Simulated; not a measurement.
C$_{4}$H$_{9}$N: several calculations on one system

Part 1: Relaxation

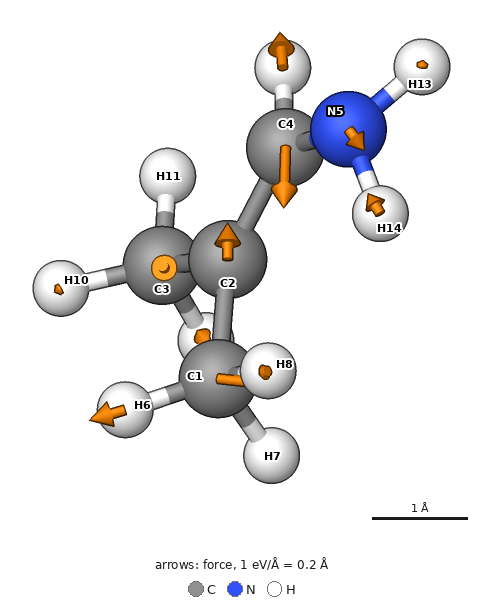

Starting geometry of C₄H₉N with the computed forces as orange arrows. Style: ball-and-stick. Shown from a free direction.

The run was meant to prepare an end point of a later path (hydrogen shift) calculation, from a guessed geometry; whether the relaxed structure still is that end point isn't judged here.

The calculation used UKS PBE-D4/6-31G. (collinear spin; force threshold 0.02 eV/Å; at most 50 steps)

What follows when this structure is relaxed?

It isn't relaxed: the largest force vector, on C atoms, is 3.84 eV/Å. The final displacements have little in common with the starting forces (cosine between the two patterns 0.15). An H atom moves most after the best rigid fit: 0.45 Å. Largest moves by element: H 0.45 Å, C 0.11 Å, N 0.07 Å. Among the contacts that change: C–H 1.032 → 1.096 Å, C–H 1.050 → 1.110 Å, C–C 1.460 → 1.512 Å, H–N 1.058 → 1.012 Å. Bond angles that change, for instance: H–N–H 108.9° → 117.6°, C–N–H 113.6° → 120.6°, C–N–H 114.7° → 121.1°. Among other motions, groups turn about C–C by about 20°. After 10 accepted moves (11 points after the start) the energy has fallen by 0.438 eV. Largest force component: 3.7 eV/Å at the start, 0.0066 eV/Å at the end. The line search rejected the trial step at point 6 of the run, counted from 0.

Part 2: Relaxation

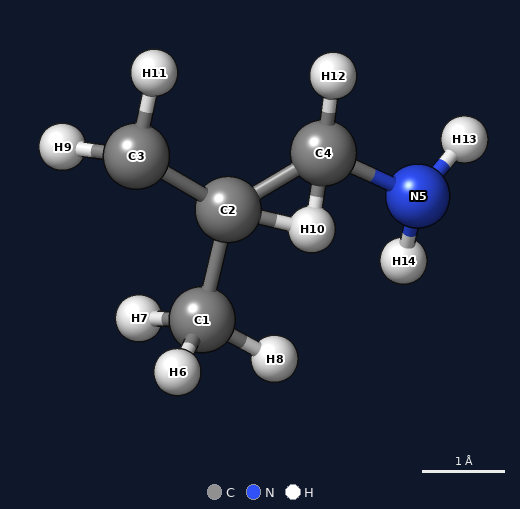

This is the input geometry for a relaxation of C$_{4}$H$_{9}$N. A ball-and-stick model, seen at a tilt.

The run was meant to prepare an end point of a later path (hydrogen shift) calculation, from a guessed geometry; whether the relaxed structure still is that end point isn't judged here.

All numbers below come from UKS PBE-D4/6-31G.

Input
```yaml
crystal:
  periodic: [false, false, false]
  atoms:
    - { symbol: C, position_ang: [-1.2629, -0.2501, 0.6588] }
    - { symbol: C, position_ang: [0.111, -0.1612, 0.1743] }
    - { symbol: C, position_ang: [1.0818, -0.7256, 1.1319] }
    - { symbol: C, position_ang: [0.5842, 0.3389, -1.0149] }
    - { symbol: "N", position_ang: [-0.2468, 0.874, -2.0252] }
    - { symbol: H, position_ang: [-1.5951, -1.2195, 0.8861] }
    - { symbol: H, position_ang: [-1.403, 0.4067, 1.5527] }
    - { symbol: H, position_ang: [-1.9852, 0.1782, -0.1036] }
    - { symbol: H, position_ang: [1.0864, -0.1572, 2.1324] }
    - { symbol: H, position_ang: [-0.32443, 0.12994, -0.7816] }
    - { symbol: H, position_ang: [2.1299, -0.6743, 0.786] }
    - { symbol: H, position_ang: [1.5854, 0.311, -1.2646] }
    - { symbol: H, position_ang: [0.1969, 1.6071, -2.5723] }
    - { symbol: H, position_ang: [-1.187, 1.2205, -1.6865] }
magnetization:
  spin_polarized: true
basis:
  gaussian: { orbitals: "6-31G" }
hamiltonian:
  xc: pbe
  dispersion: d4
relax:
  f_tol: 0.02
  max_steps: 50
```

Launched with:
```bash
dft run input.yaml --threads 1 --pin off --max-ram 2048MiB --backend cpu --events-out ev --progress --plain --runs-dir out
```

Predict the outcome.

Answer. The largest move after the best rigid fit is that of H10, 1.46 Å. By element the largest moves are H 1.46 Å, C 0.61 Å, N 0.22 Å. Among the contacts that change: C2–H10 1.090 → 2.167 Å, C2–C4 1.374 → 1.528 Å, C4–H10 0.961 → 1.108 Å, C2–C3 1.476 → 1.350 Å. Bonds break: C2–H10 (1.09 → 2.17 Å). Among the angles between lasting bonds that change: H10–C4–H12 165.9° → 106.6°, C2–C4–H10 52.1° → 109.6°, N5–C4–H10 72.5° → 107.1°. Among other motions, groups turn about C1–C2 by about 60°. Over 19 geometry steps the energy falls by 929.3 kJ/mol. Largest force component: 9.3 eV/Å at the start, 0.011 eV/Å at the end.

Step by step:

```tsv
step	E − E(0), kJ/mol	largest force component, eV/Å
0	0.00	9.2775
1	-202.36	4.3135
2	-342.13	3.9938
3	-447.59	3.2005
4	-551.47	3.1894
5	-669.99	2.8848
6	-783.76	2.1696
7	-851.62	1.4279
8	-888.36	0.9243
9	-906.11	0.5236
10	-915.09	1.4256
11	-919.81	0.9792
12	-924.01	1.1842
13	-926.49	0.5903
14	-928.47	0.2261
15	-928.73	0.2089
16	-929.21	0.1421
17	-929.25	0.1889
18	-929.33	0.0239
19	-929.33	0.0114
```

Final geometry:

```xyz
14

C    -1.2979   -0.0987    0.7526
C     0.1399   -0.1220    0.2863
C     1.1846   -0.1273    1.1420
C     0.3563   -0.1174   -1.2261
N    -0.1649    1.0624   -1.9353
H    -1.8368   -1.0073    0.4189
H    -1.3741   -0.0382    1.8501
H    -1.8373    0.7664    0.3228
H     1.0472   -0.1174    2.2282
H    -0.1281   -1.0073   -1.6738
H     2.2184   -0.1470    0.7804
H     1.4373   -0.2055   -1.4384
H     0.2060    1.9498   -1.5912
H    -1.1796    1.0879   -2.0430
```

After the run, drawn alike:

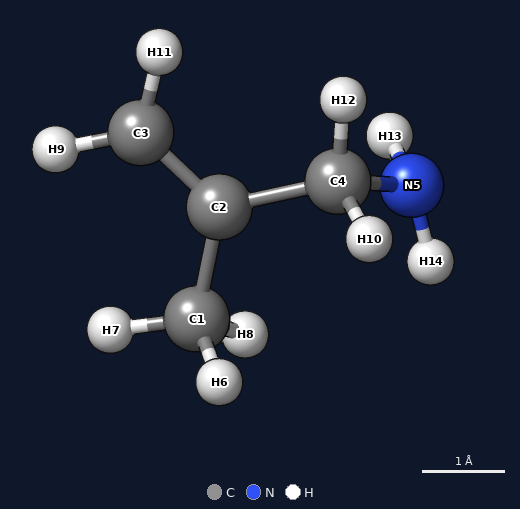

Part 3: Path

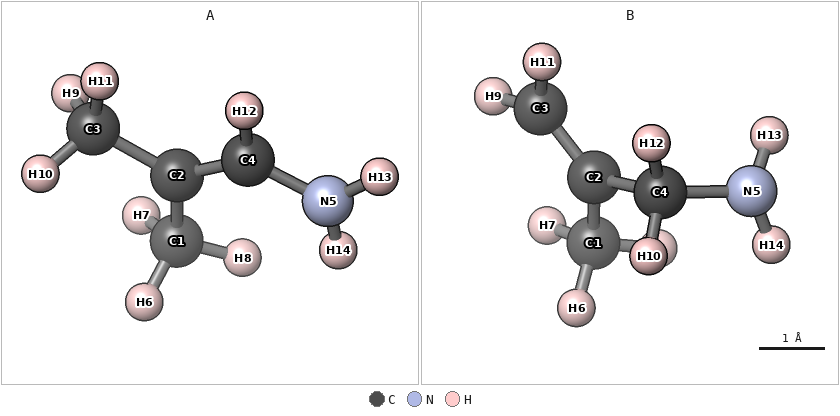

The two relaxed end points of a path for C$_{4}$H$_{9}$N. Style: ball-and-stick. Shown from a free direction.

All numbers below come from UKS PBE-D4/6-31G.

Settings: 5 movable images; climbing image; force threshold 0.05 eV/Å; iteration limit 49.

Start:
```xyz
14

C    -1.3004   -0.1477    0.6612
C     0.1486   -0.1152    0.2305
C     1.1488   -0.7253    1.1837
C     0.5542    0.4012   -0.9619
N    -0.2503    0.9249   -1.9708
H    -1.7554   -1.1521    0.5378
H    -1.3956    0.1112    1.7334
H    -1.9299    0.5697    0.1025
H     1.1162   -0.2362    2.1787
H     0.9496   -1.8026    1.3604
H     2.1811   -0.6402    0.8012
H     1.6224    0.4097   -1.2062
H     0.1571    1.4498   -2.7326
H    -1.2593    0.9235   -1.8892
```

End:
```xyz
14

C    -1.2417   -0.1604    0.8807
C     0.2176   -0.1670    0.4863
C     1.2144    0.0371    1.3743
C     0.5127   -0.3983   -0.9948
N    -0.0368    0.6117   -1.9137
H    -1.7097   -1.1448    0.6820
H    -1.3789    0.0754    1.9481
H    -1.8062    0.5849    0.2891
H     1.0197    0.2173    2.4365
H     0.1041   -1.3795   -1.3066
H     2.2652    0.0251    1.0652
H     1.6066   -0.4498   -1.1432
H     0.2643    1.5660   -1.7083
H    -1.0442    0.5531   -2.0671
```

### What barrier does the band find between them, and by what path?

Forward barrier 79.9 kcal/mol, backward barrier 69.5 kcal/mol, with image 3 at the top; the reaction energy is +10.3 kcal/mol. A hydrogen atom shifts from one atom to another. Breaking: C3–H10 (1.11 → 1.64 at the top → 3.23 Å). Forming: C4–H10 (3.23 → 2.03 at the top → 1.11 Å). The band converged in 46 iterations. The largest component of the band force went from 3.9 to 0.022 eV/Å. The climbing image converged on the top of the path. Its vibrational analysis gives one imaginary mode (848i cm⁻¹), as a transition state must have.

Energies of the converged images:

```json
{"image": "0", "path (Å)": "0.00", "E (kcal/mol)": "0.0"}
{"image": "1", "path (Å)": "1.23", "E (kcal/mol)": "0.3"}
{"image": "2", "path (Å)": "2.46", "E (kcal/mol)": "2.7"}
{"image": "3", "path (Å)": "3.69", "E (kcal/mol)": "79.9"}
{"image": "4", "path (Å)": "5.73", "E (kcal/mol)": "57.0"}
{"image": "5", "path (Å)": "7.76", "E (kcal/mol)": "28.4"}
{"image": "6", "path (Å)": "9.79", "E (kcal/mol)": "10.3"}
```

The geometry at the top of the path:

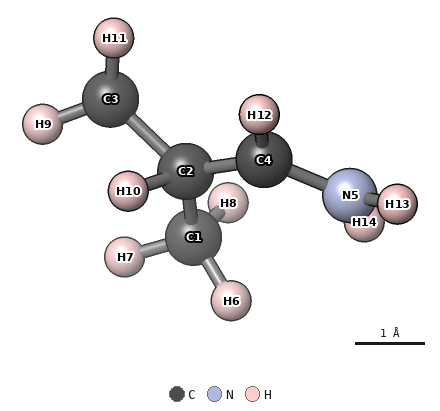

Cost: 32 min on 1 thread of Arm Neoverse N1 (shared host), peak memory 0.17 GiB.
